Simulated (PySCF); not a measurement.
# C₄H₆F₂O: core binding energies at several levels of theory

How much do the core binding energies of C₄H₆F₂O (`C=C(CF)OCF`) depend on the level of theory, and what does each level cost?

The runs use PySCF 2.14.0, with density-fitted response routines of our own; the level of theory stands in each step. All values are computed, except where a source is named. Atoms count from 0, in the outputs and in this text.

### Step 1. The molecule as given

13 atoms, charge 0, multiplicity 1; geometry from: GFN2-xTB. The atoms were then displaced at random by about 0.01 Å, so the start is not that level's minimum.

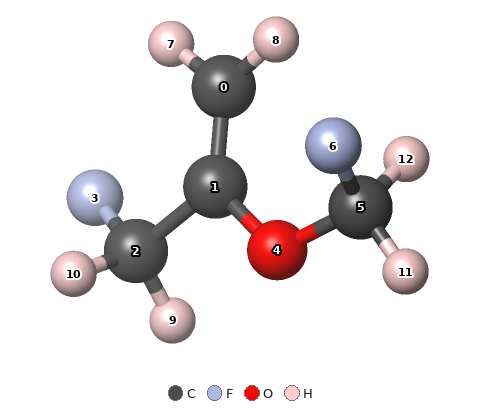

As it starts; carbon dark grey, fluorine light blue, oxygen red, hydrogen pink, atoms numbered; sticks join atoms by distance.

### Step 2. Relaxing the molecule at PBE0-D3(BJ)/def2-SVP

Job settings and geometry (Å):

```
{"job": {"xc": "PBE0", "basis": "def2-SVP", "d3": "d3bj", "grid": 1, "shake": 0.01, "kind": "geom"}, "charge": 0, "multiplicity": 1}
C     -0.310510     1.219890    -0.525730
C     -0.421920     0.039960     0.012900
C     -1.734090    -0.656110     0.321060
F     -2.728160    -0.081460    -0.341370
O      0.632710    -0.776030     0.387400
C      1.903920    -0.381040     0.062130
F      2.337080     0.686550     0.806990
H     -1.213390     1.778340    -0.795820
H      0.597480     1.751720    -0.701910
H     -1.663150    -1.707950     0.039230
H     -1.946800    -0.591440     1.409800
H      2.578490    -1.220610     0.316580
H      1.974160    -0.078690    -1.001590
```

Launch:

```
OMP_NUM_THREADS=1 python probes_run.py task.json out
```

This one command runs all jobs of the session in turn.

The program printed:

```text
step   0  E = -430.12715477  max force = 0.045513
step   1  E = -430.13201088  max force = 0.006467
step   2  E = -430.13233058  max force = 0.003317
step   3  E = -430.13246649  max force = 0.001855
step   4  E = -430.13254295  max force = 0.003133
step   5  E = -430.13262217  max force = 0.003557
step   6  E = -430.13265522  max force = 0.001559
step   7  E = -430.13266029  max force = 0.000293
optimisation converged
```

Wall time 79 s (1 thread of Arm Neoverse V1, shared host); peak memory 0.48 GiB.

Relaxation path:

```
step  energy from step 0 (eV)  largest force component (eV/Å)
   0                   0.0000                          2.3404
   1                  -0.1321                          0.3325
   2                  -0.1408                          0.1706
   3                  -0.1445                          0.0954
   4                  -0.1466                          0.1611
   5                  -0.1488                          0.1829
   6                  -0.1497                          0.0802
   7                  -0.1498                          0.0151
```

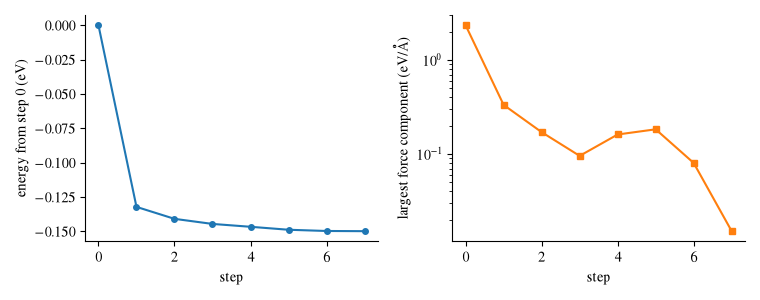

Energy and largest force along the relaxation.

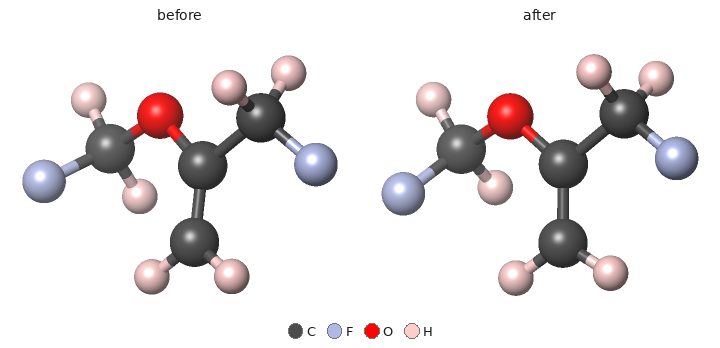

Before and after, at one scale.

Close pairs (by a distance rule), those that changed most:

```
  bond  before (Å)  after (Å)  change (Å)
 C2–F3       1.326      1.362      +0.037
 C0–C1       1.302      1.333      +0.031
 C0–H8       1.067      1.090      +0.023
 C1–O4       1.385      1.363      -0.022
 C1–C2       1.517      1.498      -0.019
 C2–H9       1.091      1.105      +0.014
 C5–F6       1.372      1.361      -0.011
C2–H10       1.111      1.105      -0.007
```

The next job starts from the end point, and lists it.

```
                         at the end point                value
  point group (found at 0.08 Å tolerance)                   C1
rotational constants (GHz, main isotopes)  7.263, 1.351, 1.199
                        dipole moment (D)                 2.09
```

### Step 3. X-ray photoelectron lines: SCAN, X2C

Job settings and geometry (Å):

```
{"job": {"kind": "xps"}, "charge": 0, "multiplicity": 1}
C     -0.375780     1.194700    -0.650202
C     -0.421207     0.039186     0.013434
C     -1.667049    -0.764205     0.230969
F     -2.762572    -0.130761    -0.272946
O      0.626692    -0.608869     0.597029
C      1.903999    -0.232603     0.248921
F      2.245578     0.961525     0.805973
H     -1.299522     1.574628    -1.085000
H      0.536174     1.784338    -0.739960
H     -1.558232    -1.752239    -0.252213
H     -1.800579    -0.936852     1.313878
H      2.576132    -1.008525     0.644647
H      1.994955    -0.136314    -0.848977
```

With the program's defaults for keys left out, this is: delta-SCF UKS SCAN, pcX-2 on the ionised atom, pcseg-1 elsewhere, spin-free X2C.

The program printed:

```text
ground state, core basis on atom 0 (C), 159 functions
  cycle   1  E = -430.87539054  |g| = 7.20e-01
  cycle   2  E = -430.73811166  |g| = 1.12e+00
  cycle   3  E = -430.96402334  |g| = 1.44e-01
  cycle   4  E = -430.96763972  |g| = 7.85e-02
  cycle   5  E = -430.96895492  |g| = 2.35e-02
  cycle   6  E = -430.96907156  |g| = 5.44e-03
  cycle   7  E = -430.96907752  |g| = 2.02e-03
  cycle   8  E = -430.96907839  |g| = 6.91e-04
  cycle   9  E = -430.96907813  |g| = 2.18e-04
  E(ground) = -430.97473375 Eh
hole in C 1s of atom 0
  cycle   1  E = -419.73106546  |g| = 1.51e+00
  cycle   2  E = -418.99354503  |g| = 1.86e+00
  cycle   3  E = -420.19667491  |g| = 5.18e-01
  cycle   4  E = -420.24316584  |g| = 4.05e-01
  cycle   5  E = -420.30463024  |g| = 7.95e-02
  cycle   6  E = -420.30672106  |g| = 2.96e-02
  cycle   7  E = -420.30705259  |g| = 8.90e-03
  cycle   8  E = -420.30708604  |g| = 4.59e-03
  cycle   9  E = -420.30709838  |g| = 1.64e-03
  cycle  10  E = -420.30710102  |g| = 1.27e-03
  cycle  11  E = -420.30710155  |g| = 3.47e-04
  E(ion) = -420.31255687 Eh   <S^2> = 0.7779   hole on atom = 1.000   binding energy = 290.133 eV
ground state, core basis on atom 1 (C), 159 functions
  cycle   1  E = -430.97199512  |g| = 6.07e-02
  cycle   2  E = -430.97159891  |g| = 4.53e-02
  cycle   3  E = -430.97163326  |g| = 4.46e-02
  cycle   4  E = -430.97214001  |g| = 8.20e-03
  cycle   5  E = -430.97215510  |g| = 1.36e-03
  cycle   6  E = -430.97215552  |g| = 3.61e-04
  E(ground) = -430.97814254 Eh
hole in C 1s of atom 1
  cycle   1  E = -419.65223454  |g| = 1.52e+00
  cycle   2  E = -418.26533793  |g| = 2.30e+00
  cycle   3  E = -420.09453393  |g| = 5.44e-01
  cycle   4  E = -420.13235391  |g| = 4.43e-01
  cycle   5  E = -420.21700493  |g| = 1.26e-01
  cycle   6  E = -420.22282264  |g| = 4.22e-02
  cycle   7  E = -420.22362210  |g| = 1.52e-02
  cycle   8  E = -420.22383116  |g| = 9.16e-03
  cycle   9  E = -420.22396500  |g| = 6.56e-03
  cycle  10  E = -420.22407657  |g| = 4.02e-03
  cycle  11  E = -420.22412466  |g| = 2.69e-03
  cycle  12  E = -420.22413285  |g| = 1.10e-03
  cycle  13  E = -420.22413336  |g| = 8.43e-04
  cycle  14  E = -420.22413417  |g| = 2.48e-04
  E(ion) = -420.22887756 Eh   <S^2> = 0.8414   hole on atom = 1.000   binding energy = 292.502 eV
ground state, core basis on atom 2 (C), 159 functions
  cycle   1  E = -430.97148561  |g| = 5.97e-02
  cycle   2  E = -430.97131053  |g| = 3.57e-02
  cycle   3  E = -430.97124737  |g| = 3.82e-02
  cycle   4  E = -430.97158292  |g| = 9.06e-03
  cycle   5  E = -430.97160093  |g| = 1.53e-03
  cycle   6  E = -430.97160075  |g| = 3.72e-04
  E(ground) = -430.97652760 Eh
hole in C 1s of atom 2
  cycle   1  E = -419.63516336  |g| = 1.50e+00
  cycle   2  E = -416.02759983  |g| = 2.75e+00
  cycle   3  E = -419.78565696  |g| = 1.00e+00
  cycle   4  E = -420.11498643  |g| = 4.18e-01
  cycle   5  E = -420.17187277  |g| = 1.69e-01
  cycle   6  E = -420.17964354  |g| = 7.70e-02
  cycle   7  E = -420.18164728  |g| = 3.03e-02
  cycle   8  E = -420.18199644  |g| = 1.24e-02
  cycle   9  E = -420.18206145  |g| = 4.97e-03
  cycle  10  E = -420.18207652  |g| = 1.82e-03
  cycle  11  E = -420.18208337  |g| = 1.20e-03
  cycle  12  E = -420.18208771  |g| = 9.67e-04
  cycle  13  E = -420.18209112  |g| = 8.37e-04
  cycle  14  E = -420.18209521  |g| = 7.24e-04
  cycle  15  E = -420.18210178  |g| = 6.34e-04
  cycle  16  E = -420.18210399  |g| = 3.46e-04
  E(ion) = -420.18756590 Eh   <S^2> = 0.7755   hole on atom = 1.000   binding energy = 293.583 eV
ground state, core basis on atom 3 (F), 159 functions
  cycle   1  E = -431.01252784  |g| = 1.16e-01
  cycle   2  E = -431.01229511  |g| = 5.31e-02
  cycle   3  E = -431.01219767  |g| = 5.96e-02
  cycle   4  E = -431.01267243  |g| = 8.17e-03
  cycle   5  E = -431.01269078  |g| = 1.73e-03
  cycle   6  E = -431.01269091  |g| = 2.40e-04
  E(ground) = -431.02011669 Eh
hole in F 1s of atom 3
  cycle   1  E = -404.65903300  |g| = 2.58e+00
  cycle   2  E = -403.17851309  |g| = 2.56e+00
  cycle   3  E = -404.90094920  |g| = 1.12e+00
  cycle   4  E = -405.50232131  |g| = 3.36e-01
  cycle   5  E = -405.52101143  |g| = 2.09e-01
  cycle   6  E = -405.53811571  |g| = 7.74e-02
  cycle   7  E = -405.54048376  |g| = 3.36e-02
  cycle   8  E = -405.54096455  |g| = 6.19e-03
  cycle   9  E = -405.54097858  |g| = 3.07e-03
  cycle  10  E = -405.54098295  |g| = 8.01e-04
  cycle  11  E = -405.54098375  |g| = 4.05e-04
  E(ion) = -405.55404179 Eh   <S^2> = 0.7570   hole on atom = 1.000   binding energy = 692.967 eV
ground state, core basis on atom 4 (O), 159 functions
  cycle   1  E = -430.99595928  |g| = 1.11e-01
  cycle   2  E = -430.99428316  |g| = 1.17e-01
  cycle   3  E = -430.99604023  |g| = 5.47e-02
  cycle   4  E = -430.99650212  |g| = 2.34e-02
  cycle   5  E = -430.99663420  |g| = 1.61e-03
  cycle   6  E = -430.99663367  |g| = 4.12e-04
  E(ground) = -431.00058254 Eh
hole in O 1s of atom 4
  cycle   1  E = -410.33612278  |g| = 2.23e+00
  cycle   2  E = -409.34089201  |g| = 2.50e+00
  cycle   3  E = -410.87883709  |g| = 7.95e-01
  cycle   4  E = -411.01243699  |g| = 5.57e-01
  cycle   5  E = -411.15477932  |g| = 9.70e-02
  cycle   6  E = -411.15732045  |g| = 5.81e-02
  cycle   7  E = -411.15861669  |g| = 1.18e-02
  cycle   8  E = -411.15866198  |g| = 4.46e-03
  cycle   9  E = -411.15867224  |g| = 9.82e-04
  cycle  10  E = -411.15867329  |g| = 7.47e-04
  cycle  11  E = -411.15867371  |g| = 4.91e-04
  E(ion) = -411.16247941 Eh   <S^2> = 0.7617   hole on atom = 1.000   binding energy = 539.822 eV
ground state, core basis on atom 5 (C), 159 functions
  cycle   1  E = -430.97149401  |g| = 8.59e-02
  cycle   2  E = -430.96952383  |g| = 1.22e-01
  cycle   3  E = -430.97204870  |g| = 2.89e-02
  cycle   4  E = -430.97213955  |g| = 1.91e-02
  cycle   5  E = -430.97223677  |g| = 1.59e-03
  cycle   6  E = -430.97223505  |g| = 5.67e-04
  cycle   7  E = -430.97223502  |g| = 1.13e-04
  E(ground) = -430.97713358 Eh
hole in C 1s of atom 5
  cycle   1  E = -419.58659603  |g| = 1.50e+00
  cycle   2  E = -413.72115765  |g| = 3.63e+00
  cycle   3  E = -419.77838164  |g| = 9.56e-01
  cycle   4  E = -420.03448377  |g| = 5.21e-01
  cycle   5  E = -420.11216818  |g| = 1.81e-01
  cycle   6  E = -420.12270504  |g| = 8.20e-02
  cycle   7  E = -420.12583396  |g| = 3.10e-02
  cycle   8  E = -420.12624405  |g| = 9.80e-03
  cycle   9  E = -420.12627555  |g| = 5.51e-03
  cycle  10  E = -420.12629155  |g| = 1.93e-03
  cycle  11  E = -420.12629532  |g| = 1.15e-03
  cycle  12  E = -420.12629533  |g| = 6.68e-04
  cycle  13  E = -420.12629618  |g| = 3.31e-04
  E(ion) = -420.13145146 Eh   <S^2> = 0.7740   hole on atom = 1.000   binding energy = 295.126 eV
ground state, core basis on atom 6 (F), 159 functions
  cycle   1  E = -431.01174146  |g| = 1.16e-01
  cycle   2  E = -431.01153842  |g| = 4.98e-02
  cycle   3  E = -431.01139282  |g| = 6.00e-02
  cycle   4  E = -431.01187577  |g| = 6.51e-03
  cycle   5  E = -431.01188520  |g| = 1.57e-03
  cycle   6  E = -431.01188526  |g| = 3.56e-04
  E(ground) = -431.01980879 Eh
hole in F 1s of atom 6
  cycle   1  E = -404.65130171  |g| = 2.58e+00
  cycle   2  E = -403.60243203  |g| = 2.50e+00
  cycle   3  E = -405.15528945  |g| = 8.60e-01
  cycle   4  E = -405.49670497  |g| = 3.06e-01
  cycle   5  E = -405.53225612  |g| = 1.09e-01
  cycle   6  E = -405.53540275  |g| = 7.92e-02
  cycle   7  E = -405.53858638  |g| = 1.58e-02
  cycle   8  E = -405.53867118  |g| = 5.39e-03
  cycle   9  E = -405.53868083  |g| = 1.49e-03
  cycle  10  E = -405.53868243  |g| = 5.89e-04
  cycle  11  E = -405.53868175  |g| = 2.72e-04
  E(ion) = -405.55222566 Eh   <S^2> = 0.7574   hole on atom = 1.000   binding energy = 693.008 eV
```

Wall time 65 s (1 thread of Arm Neoverse V1, shared host); peak memory 0.57 GiB.

Binding energies by hole, beside the orbital energy of the ground state; the difference holds orbital relaxation and, for a density functional, its self-interaction error:

```
     hole  stands for                                    environment  ΔSCF (eV)  −ε (eV)   ⟨S²⟩
C1s on C0          C0  β carbon of an enol-ether or enamine type C=C     290.13    273.4  0.778
C1s on C1          C1                   alkene carbon bearing oxygen     292.50    275.7  0.841
C1s on C2          C2                    allylic sp3 CH2 bonded to F     293.58    276.1  0.775
F1s on F3          F3                      fluorine on an sp3 carbon     692.97    666.7  0.757
O1s on O4          O4                                   ether oxygen     539.82    518.2  0.762
C1s on C5          C5                      sp3 CH2 bonded to F and O     295.13    277.5  0.774
F1s on F6          F6                      fluorine on an sp3 carbon     693.01    666.9  0.757
```

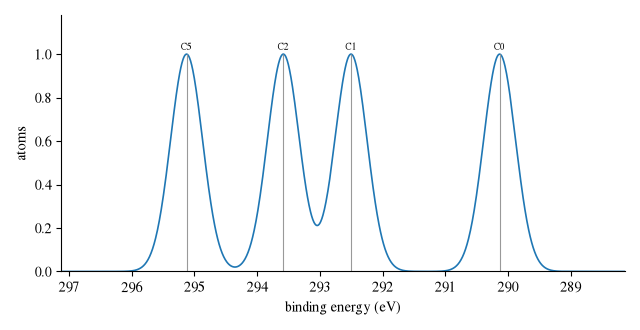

The C1s photoelectron lines, weighted by the number of atoms. Lines are broadened to a width of 0.60 eV (Gaussian).

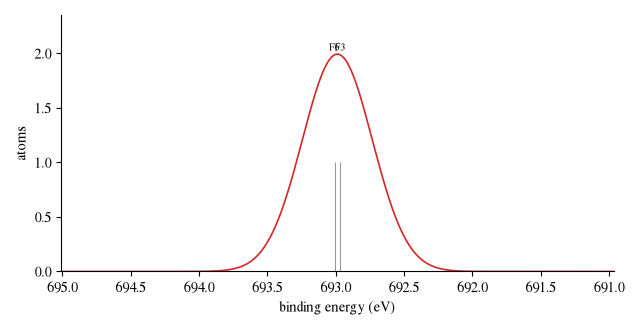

The F1s photoelectron lines, weighted by the number of atoms. Lines are broadened to a width of 0.60 eV (Gaussian).

### Step 4. Core-electron binding energies: B3LYP, X2C

Settings changed since step 3:

```diff
@@ -1,2 +1,2 @@
-{"job": {"kind": "xps"}, "charge": 0, "multiplicity": 1}
+{"job": {"kind": "xps", "xc": "B3LYP"}, "charge": 0, "multiplicity": 1}
 C     -0.375780     1.194700    -0.650202
```

Method: delta-SCF UKS B3LYP, pcX-2 on the ionised atom, pcseg-1 elsewhere, spin-free X2C.

The program printed:

```text
ground state, core basis on atom 0 (C), 159 functions
  cycle   1  E = -431.01895650  |g| = 7.57e-01
  cycle   2  E = -430.90305659  |g| = 1.11e+00
  cycle   3  E = -431.12157594  |g| = 9.76e-02
  cycle   4  E = -431.12301531  |g| = 5.97e-02
  cycle   5  E = -431.12376103  |g| = 1.40e-02
  cycle   6  E = -431.12379969  |g| = 4.47e-03
  cycle   7  E = -431.12380474  |g| = 7.85e-04
  cycle   8  E = -431.12380396  |g| = 2.36e-04
  E(ground) = -431.12384695 Eh
hole in C 1s of atom 0
  cycle   1  E = -419.88815855  |g| = 1.51e+00
  cycle   2  E = -419.30744624  |g| = 1.79e+00
  cycle   3  E = -420.38995188  |g| = 4.07e-01
  cycle   4  E = -420.42029365  |g| = 3.10e-01
  cycle   5  E = -420.45560963  |g| = 4.81e-02
  cycle   6  E = -420.45641756  |g| = 1.59e-02
  cycle   7  E = -420.45653281  |g| = 4.11e-03
  cycle   8  E = -420.45654352  |g| = 2.04e-03
  cycle   9  E = -420.45654773  |g| = 8.13e-04
  cycle  10  E = -420.45654799  |g| = 5.57e-04
  cycle  11  E = -420.45654873  |g| = 1.25e-04
  E(ion) = -420.45662137 Eh   <S^2> = 0.7649   hole on atom = 1.000   binding energy = 290.270 eV
ground state, core basis on atom 1 (C), 159 functions
  cycle   1  E = -431.12673704  |g| = 4.63e-02
  cycle   2  E = -431.12656011  |g| = 3.58e-02
  cycle   3  E = -431.12674368  |g| = 2.18e-02
  cycle   4  E = -431.12685196  |g| = 5.83e-03
  cycle   5  E = -431.12685881  |g| = 7.03e-04
  cycle   6  E = -431.12685899  |g| = 1.62e-04
  E(ground) = -431.12672771 Eh
hole in C 1s of atom 1
  cycle   1  E = -419.81204364  |g| = 1.52e+00
  cycle   2  E = -418.80871622  |g| = 2.11e+00
  cycle   3  E = -420.29443490  |g| = 4.32e-01
  cycle   4  E = -420.33862396  |g| = 2.79e-01
  cycle   5  E = -420.37178173  |g| = 8.11e-02
  cycle   6  E = -420.37413125  |g| = 2.36e-02
  cycle   7  E = -420.37438241  |g| = 6.10e-03
  cycle   8  E = -420.37442462  |g| = 3.70e-03
  cycle   9  E = -420.37445630  |g| = 2.04e-03
  cycle  10  E = -420.37447150  |g| = 1.14e-03
  cycle  11  E = -420.37447504  |g| = 4.06e-04
  E(ion) = -420.37444049 Eh   <S^2> = 0.7802   hole on atom = 1.000   binding energy = 292.585 eV
ground state, core basis on atom 2 (C), 159 functions
  cycle   1  E = -431.12543098  |g| = 4.81e-02
  cycle   2  E = -431.12533759  |g| = 3.61e-02
  cycle   3  E = -431.12552203  |g| = 1.68e-02
  cycle   4  E = -431.12556483  |g| = 3.45e-03
  cycle   5  E = -431.12556642  |g| = 5.89e-04
  cycle   6  E = -431.12556660  |g| = 1.86e-04
  E(ground) = -431.12559586 Eh
hole in C 1s of atom 2
  cycle   1  E = -419.79329119  |g| = 1.51e+00
  cycle   2  E = -416.60537859  |g| = 2.63e+00
  cycle   3  E = -420.03217951  |g| = 8.78e-01
  cycle   4  E = -420.28205208  |g| = 3.68e-01
  cycle   5  E = -420.32894381  |g| = 1.24e-01
  cycle   6  E = -420.33363220  |g| = 4.74e-02
  cycle   7  E = -420.33443263  |g| = 1.16e-02
  cycle   8  E = -420.33448111  |g| = 4.45e-03
  cycle   9  E = -420.33449009  |g| = 1.97e-03
  cycle  10  E = -420.33449223  |g| = 8.84e-04
  cycle  11  E = -420.33449276  |g| = 3.43e-04
  E(ion) = -420.33452711 Eh   <S^2> = 0.7608   hole on atom = 1.000   binding energy = 293.640 eV
ground state, core basis on atom 3 (F), 159 functions
  cycle   1  E = -431.17277715  |g| = 8.40e-02
  cycle   2  E = -431.17252741  |g| = 5.51e-02
  cycle   3  E = -431.17273435  |g| = 3.89e-02
  cycle   4  E = -431.17294766  |g| = 5.02e-03
  cycle   5  E = -431.17295497  |g| = 6.82e-04
  cycle   6  E = -431.17295428  |g| = 1.47e-04
  E(ground) = -431.17296369 Eh
hole in F 1s of atom 3
  cycle   1  E = -404.83026850  |g| = 2.59e+00
  cycle   2  E = -403.64664160  |g| = 2.53e+00
  cycle   3  E = -405.28698049  |g| = 9.50e-01
  cycle   4  E = -405.68821645  |g| = 3.06e-01
  cycle   5  E = -405.71083416  |g| = 1.48e-01
  cycle   6  E = -405.71856461  |g| = 4.55e-02
  cycle   7  E = -405.71936206  |g| = 7.93e-03
  cycle   8  E = -405.71937752  |g| = 4.69e-03
  cycle   9  E = -405.71938779  |g| = 1.17e-03
  cycle  10  E = -405.71938857  |g| = 3.90e-04
  E(ion) = -405.71936455 Eh   <S^2> = 0.7546   hole on atom = 1.000   binding energy = 692.628 eV
ground state, core basis on atom 4 (O), 159 functions
  cycle   1  E = -431.14991025  |g| = 7.47e-02
  cycle   2  E = -431.14941531  |g| = 6.75e-02
  cycle   3  E = -431.14998442  |g| = 3.35e-02
  cycle   4  E = -431.15017375  |g| = 9.36e-03
  cycle   5  E = -431.15019240  |g| = 7.27e-04
  cycle   6  E = -431.15019235  |g| = 1.62e-04
  E(ground) = -431.15048088 Eh
hole in O 1s of atom 4
  cycle   1  E = -410.50519117  |g| = 2.24e+00
  cycle   2  E = -409.81906813  |g| = 2.37e+00
  cycle   3  E = -411.18208531  |g| = 5.81e-01
  cycle   4  E = -411.23845115  |g| = 4.27e-01
  cycle   5  E = -411.32008533  |g| = 5.63e-02
  cycle   6  E = -411.32103244  |g| = 2.67e-02
  cycle   7  E = -411.32129750  |g| = 5.32e-03
  cycle   8  E = -411.32130811  |g| = 1.55e-03
  cycle   9  E = -411.32130891  |g| = 3.03e-04
  E(ion) = -411.32158129 Eh   <S^2> = 0.7570   hole on atom = 1.000   binding energy = 539.572 eV
ground state, core basis on atom 5 (C), 159 functions
  cycle   1  E = -431.12593977  |g| = 6.54e-02
  cycle   2  E = -431.12522641  |g| = 8.17e-02
  cycle   3  E = -431.12635086  |g| = 1.65e-02
  cycle   4  E = -431.12638376  |g| = 1.02e-02
  cycle   5  E = -431.12640889  |g| = 1.11e-03
  cycle   6  E = -431.12640822  |g| = 1.80e-04
  E(ground) = -431.12682520 Eh
hole in C 1s of atom 5
  cycle   1  E = -419.74304316  |g| = 1.50e+00
  cycle   2  E = -416.57475732  |g| = 2.85e+00
  cycle   3  E = -420.06052369  |g| = 7.12e-01
  cycle   4  E = -420.22353911  |g| = 4.01e-01
  cycle   5  E = -420.27371038  |g| = 1.09e-01
  cycle   6  E = -420.27723572  |g| = 4.10e-02
  cycle   7  E = -420.27785555  |g| = 1.30e-02
  cycle   8  E = -420.27791102  |g| = 4.60e-03
  cycle   9  E = -420.27792117  |g| = 2.00e-03
  cycle  10  E = -420.27792330  |g| = 9.69e-04
  cycle  11  E = -420.27792443  |g| = 2.64e-04
  E(ion) = -420.27830983 Eh   <S^2> = 0.7618   hole on atom = 1.000   binding energy = 295.203 eV
ground state, core basis on atom 6 (F), 159 functions
  cycle   1  E = -431.17231066  |g| = 8.24e-02
  cycle   2  E = -431.17213944  |g| = 4.68e-02
  cycle   3  E = -431.17222834  |g| = 3.90e-02
  cycle   4  E = -431.17243732  |g| = 3.39e-03
  cycle   5  E = -431.17243892  |g| = 7.79e-04
  cycle   6  E = -431.17243851  |g| = 1.81e-04
  E(ground) = -431.17270162 Eh
hole in F 1s of atom 6
  cycle   1  E = -404.82241592  |g| = 2.60e+00
  cycle   2  E = -404.38974867  |g| = 2.34e+00
  cycle   3  E = -405.55196166  |g| = 6.20e-01
  cycle   4  E = -405.66180796  |g| = 3.70e-01
  cycle   5  E = -405.71296491  |g| = 9.83e-02
  cycle   6  E = -405.71593265  |g| = 3.95e-02
  cycle   7  E = -405.71662203  |g| = 1.24e-02
  cycle   8  E = -405.71669669  |g| = 2.10e-03
  cycle   9  E = -405.71669853  |g| = 5.79e-04
  cycle  10  E = -405.71669933  |g| = 2.77e-04
  E(ion) = -405.71695568 Eh   <S^2> = 0.7552   hole on atom = 1.000   binding energy = 692.686 eV
```

Wall time 76 s (1 thread of Arm Neoverse V1, shared host); peak memory 0.65 GiB.

Binding energies by hole, beside the orbital energy of the ground state; the difference holds orbital relaxation and, for a density functional, its self-interaction error:

```
     hole  stands for                                    environment  ΔSCF (eV)  −ε (eV)   ⟨S²⟩
C1s on C0          C0  β carbon of an enol-ether or enamine type C=C     290.27    276.8  0.765
C1s on C1          C1                   alkene carbon bearing oxygen     292.58    279.0  0.780
C1s on C2          C2                    allylic sp3 CH2 bonded to F     293.64    279.5  0.761
F1s on F3          F3                      fluorine on an sp3 carbon     692.63    672.1  0.755
O1s on O4          O4                                   ether oxygen     539.57    522.4  0.757
C1s on C5          C5                      sp3 CH2 bonded to F and O     295.20    280.9  0.762
F1s on F6          F6                      fluorine on an sp3 carbon     692.69    672.3  0.755
```

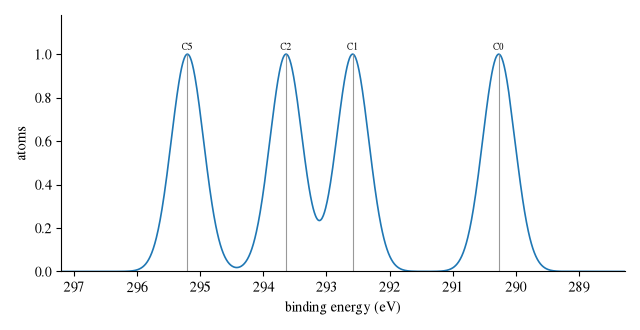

The C1s photoelectron lines, weighted by the number of atoms. Lines are broadened to a width of 0.60 eV (Gaussian).

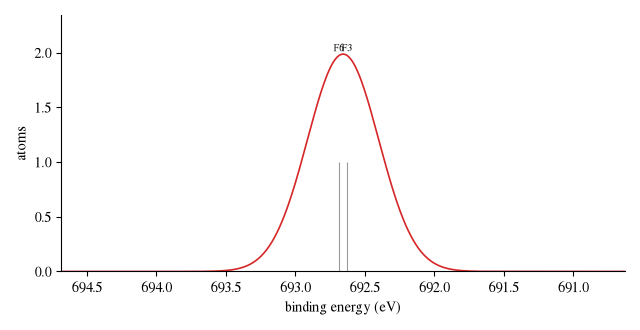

The F1s photoelectron lines, weighted by the number of atoms. Lines are broadened to a width of 0.60 eV (Gaussian).

[end of part 1 of 4]
